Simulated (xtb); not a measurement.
# BSiH₃O: energy and gradient calculation

BSiH₃O, computed with GFN1-xTB (xtb 6.7.1).

The geometry was optimised with GFN2-xTB.

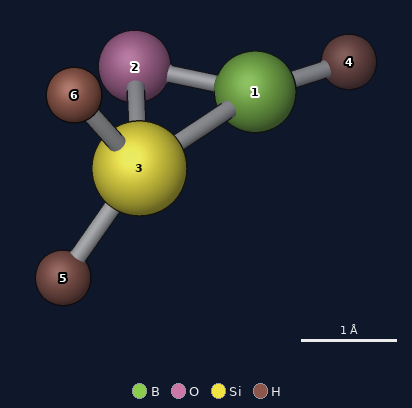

*The input geometry (ball-and-stick view, seen at a tilt; atoms are numbered from 1 in the order of the input).*

**The input (mol.xyz)**
```
6

B     -0.92427300    -0.52791000    -0.38928600
O      0.19340100    -1.09485400     0.02474900
Si     0.40336600     0.68235000     0.17657500
H     -1.91732000    -0.95920500    -0.80198100
H      1.57686500     0.96274800    -0.64485800
H      0.71006100     0.87277300     1.58870000
```

Hardware: 1 thread of Intel Xeon @ 2.90GHz (Ice Lake), 16 GiB of memory available, shared host.

Launch command:
```bash
xtb --json -u 0 --grad --gfn 1 -- mol.xyz > run.log
```

**Output**
```
* xtb version 6.7.1
   ID    Z sym.   atoms
    1    5 B      1
    2    8 O      2
    3   14 Si     3
    4    1 H      4-6

           -------------------------------------------------
          |                Calculation Setup                |
           -------------------------------------------------

          program call               : xtb --json -u 0 --grad --gfn 1 -- mol.xyz
          coordinate file            : mol.xyz
          omp threads                :                     1

           -------------------------------------------------
          |                 G F N 1 - x T B                 |
           -------------------------------------------------

      * Hamiltonian:
        H0-scaling (s, p, d)           1.850000    2.250000    2.000000
        zeta-weighting                 0.000000
      * Dispersion:
        s8                             2.400000
        a1                             0.630000
        a2                             5.000000
        s9                             0.000000
      * Repulsion:
        kExp                           1.500000
        rExp                           1.000000
      * Coulomb:
        alpha                          2.000000
        third order                    atomic
        anisotropic                    false
      * Halogen bond correction:
        rad-scale                      1.300000
        damping                        0.440000

          ...................................................
          :                      SETUP                      :
          :.................................................:
          :  # basis functions                  24          :
          :  # atomic orbitals                  23          :
          :  # shells                           13          :
          :  # electrons                        16          :
          :  # halogen bonds                     0          :
          :  max. iterations                   250          :
          :  Hamiltonian                  GFN1-xTB          :
          :  restarted?                      false          :
          :  GBSA solvation                  false          :
          :  PC potential                    false          :
          :  electronic temp.          300.0000000     K    :
          :  accuracy                    1.0000000          :
          :  -> integral cutoff          0.2500000E+02      :
          :  -> integral neglect         0.1000000E-07      :
          :  -> SCF convergence          0.1000000E-05 Eh   :
          :  -> wf. convergence          0.2000000E-04 e    :
          :  Broyden damping             0.4000000          :
          :  net charge                          0          :
          :  unpaired electrons                  0          :
          ...................................................

 iter      E             dE          RMSdq      gap      omega  full diag
   1     -9.6159320 -0.961593E+01  0.743E+00    3.84       0.0  T
   2     -9.6648414 -0.489095E-01  0.422E+00    3.49       1.0  T
   3     -9.6657102 -0.868750E-03  0.133E+00    3.28       1.0  T
   4     -9.6663443 -0.634103E-03  0.362E-01    3.41       1.0  T
   5     -9.6674597 -0.111548E-02  0.587E-02    3.37       1.0  T
   6     -9.6674673 -0.757016E-05  0.236E-02    3.37       1.7  T
   7     -9.6674675 -0.204249E-06  0.212E-02    3.38       1.9  T
   8     -9.6674699 -0.241560E-05  0.172E-03    3.37      23.7  T
   9     -9.6674700 -0.130494E-07  0.591E-04    3.37      69.0  T
  10     -9.6674700 -0.175877E-08  0.709E-05    3.37     575.9  T
  11     -9.6674700 -0.228866E-10  0.503E-06    3.37    8115.3  T

   *** convergence criteria satisfied after 11 iterations ***

         #    Occupation            Energy/Eh            Energy/eV
      -------------------------------------------------------------
         1        2.0000           -0.7663974             -20.8547
         2        2.0000           -0.6252053             -17.0127
         3        2.0000           -0.6033834             -16.4189
         4        2.0000           -0.5539680             -15.0742
         5        2.0000           -0.5293462             -14.4042
         6        2.0000           -0.5011973             -13.6383
         7        2.0000           -0.4640747             -12.6281
         8        2.0000           -0.3892366             -10.5917 (HOMO)
         9                         -0.2652554              -7.2180 (LUMO)
        10                         -0.2410850              -6.5603
        11                         -0.1589735              -4.3259
        12                         -0.1152322              -3.1356
        13                         -0.0843143              -2.2943
       ...                                ...                  ...
        23                          1.4763024              40.1722
      -------------------------------------------------------------
                  HL-Gap            0.1239812 Eh            3.3737 eV
             Fermi-level           -0.3272460 Eh           -8.9048 eV

 SCC (total)                   0 d,  0 h,  0 min,  0.004 sec
 SCC setup                      ...        0 min,  0.000 sec (  1.663%)
 Dispersion                     ...        0 min,  0.000 sec (  0.835%)
 classical contributions        ...        0 min,  0.000 sec (  0.349%)
 integral evaluation            ...        0 min,  0.001 sec ( 24.480%)
 iterations                     ...        0 min,  0.001 sec ( 33.470%)
 molecular gradient             ...        0 min,  0.001 sec ( 36.803%)
 printout                       ...        0 min,  0.000 sec (  2.165%)

         :::::::::::::::::::::::::::::::::::::::::::::::::::::
         ::                     SUMMARY                     ::
         :::::::::::::::::::::::::::::::::::::::::::::::::::::
         :: total energy              -9.581278284588 Eh    ::
         :: gradient norm              0.063818014110 Eh/a0 ::
         :: HOMO-LUMO gap              3.373699981905 eV    ::
         ::.................................................::
         :: SCC energy                -9.667469953943 Eh    ::
         :: -> electrostatic           0.037474645300 Eh    ::
         :: repulsion energy           0.087425138925 Eh    ::
         :: dispersion energy         -0.001233469570 Eh    ::
         :: halogen bond corr.         0.000000000000 Eh    ::
         :: add. restraining           0.000000000000 Eh    ::
         :: total charge              -0.000000000000 e     ::
         :::::::::::::::::::::::::::::::::::::::::::::::::::::

           -------------------------------------------------
          |                Property Printout                |
           -------------------------------------------------

    * Orbital Energies and Occupations

         #    Occupation            Energy/Eh            Energy/eV
      -------------------------------------------------------------
         1        2.0000           -0.7663974             -20.8547
         2        2.0000           -0.6252053             -17.0127
         3        2.0000           -0.6033834             -16.4189
         4        2.0000           -0.5539680             -15.0742
         5        2.0000           -0.5293462             -14.4042
         6        2.0000           -0.5011973             -13.6383
         7        2.0000           -0.4640747             -12.6281
         8        2.0000           -0.3892366             -10.5917 (HOMO)
         9                         -0.2652554              -7.2180 (LUMO)
        10                         -0.2410850              -6.5603
        11                         -0.1589735              -4.3259
        12                         -0.1152322              -3.1356
        13                         -0.0843143              -2.2943
        14                         -0.0810298              -2.2049
        15                         -0.0592765              -1.6130
        16                         -0.0325195              -0.8849
        17                          0.0143563               0.3907
        18                          0.2519828               6.8568
        19                          0.2936868               7.9916
       ...                                ...                  ...
        23                          1.4763024              40.1722
      -------------------------------------------------------------
                  HL-Gap            0.1239812 Eh            3.3737 eV
             Fermi-level           -0.3272460 Eh           -8.9048 eV

  Mulliken/CM5 charges         n(s)   n(p)   n(d)
     1B     0.36378  0.18769   0.940  1.696  0.000
     2O    -0.44945 -0.42952   1.692  4.757  0.000
     3Si    0.26532  0.12531   1.330  1.842  0.563
     4H    -0.06853  0.04880   1.069  0.000  0.000
     5H    -0.05580  0.03339   1.056  0.000  0.000
     6H    -0.05533  0.03432   1.055  0.000  0.000

Wiberg/Mayer (AO) data.
largest (>0.10) Wiberg bond orders for each atom

 ---------------------------------------------------------------------------
     #   Z sym  total        # sym  WBO       # sym  WBO       # sym  WBO
 ---------------------------------------------------------------------------
     1   5 B    3.200 --     2 O    1.230     3 Si   0.957     4 H    0.932
     2   8 O    2.340 --     1 B    1.230     3 Si   1.084
     3  14 Si   3.944 --     2 O    1.084     1 B    0.957     6 H    0.925
                             5 H    0.925
     4   1 H    1.005 --     1 B    0.932
     5   1 H    0.998 --     3 Si   0.925
     6   1 H    0.998 --     3 Si   0.925
 ---------------------------------------------------------------------------

Topologies differ in total number of bonds
Writing topology from bond orders to xtbtopo.mol

 dipole moment from electron density (au)
     X       Y       Z
  -0.3759   0.8225  -0.1103  total (Debye):    2.316

           -------------------------------------------------
          | TOTAL ENERGY               -9.581278284588 Eh   |
          | GRADIENT NORM               0.063818014110 Eh/α |
          | HOMO-LUMO GAP               3.373699981905 eV   |
           -------------------------------------------------

------------------------------------------------------------------------
------------------------------------------------------------------------
 total:
 *  cpu-time:     0 d,  0 h,  0 min,  0.009 sec
 * ratio c/w:     1.000 speedup
 SCF:
 *  cpu-time:     0 d,  0 h,  0 min,  0.004 sec
 * ratio c/w:     1.000 speedup
```

**Standard error**
```
normal termination of xtb
```

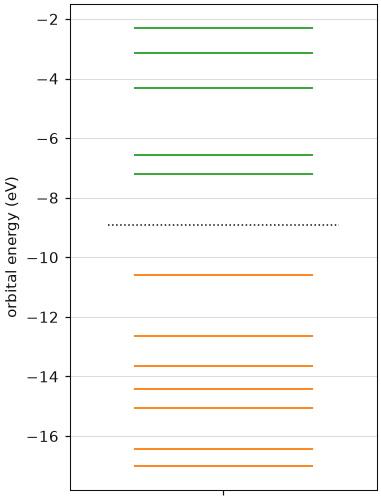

*Orbital energies near the frontier; the dotted line parts filled from empty levels, and levels within 0.02 eV of each other stand side by side.*

Highest filled −10.59 eV, lowest empty −7.22 eV, 3.37 eV apart.

**Results in brief**

```json
{"quantity": "outcome", "value": "converged"}
{"quantity": "electrons treated", "value": "16"}
{"quantity": "total energy", "value": "−9.581278 hartree"}
{"quantity": "dispersion energy", "value": "−0.001233 hartree"}
{"quantity": "basis functions", "value": "24"}
{"quantity": "largest force", "value": "2.376 eV/Å"}
{"quantity": "HOMO", "value": "−10.59 eV"}
{"quantity": "LUMO", "value": "−7.22 eV"}
{"quantity": "dipole moment", "value": "2.32 D"}
{"quantity": "peak memory", "value": "0.072 GiB"}
```
